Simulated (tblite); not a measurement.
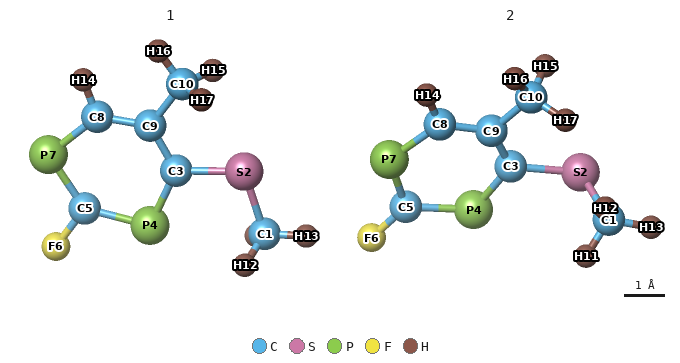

Two geometries of C$_{6}$H$_{7}$FP$_{2}$S, drawn at one scale. One is the start of a relaxation, the other its converged end. The picture is a ball-and-stick view, seen at a tilt.

Theory: GFN2-xTB geometry optimisation, gas phase in tblite 0.8.0. 

Which one is relaxed?

Answer. Structure 1 is the relaxed one. H12 moves most after the best rigid fit: 1.88 Å. By element the largest moves are H 1.88 Å, S 1.28 Å, P 0.98 Å, F 0.83 Å, C 0.67 Å. Among the contacts that change: P4–P7 2.878 → 3.196 Å, S2–C3 1.823 → 1.767 Å, C10–H15 1.126 → 1.090 Å, C3–C9 1.376 → 1.403 Å. Bond angles that change, for instance: P4–C5–P7 111.5° → 134.5°, C5–P7–C8 117.4° → 99.9°, C3–P4–C5 116.0° → 101.4°. Groups turn about S2–C3 by about 90°. After 148 geometry steps the energy has fallen by 134.7 kJ/mol.
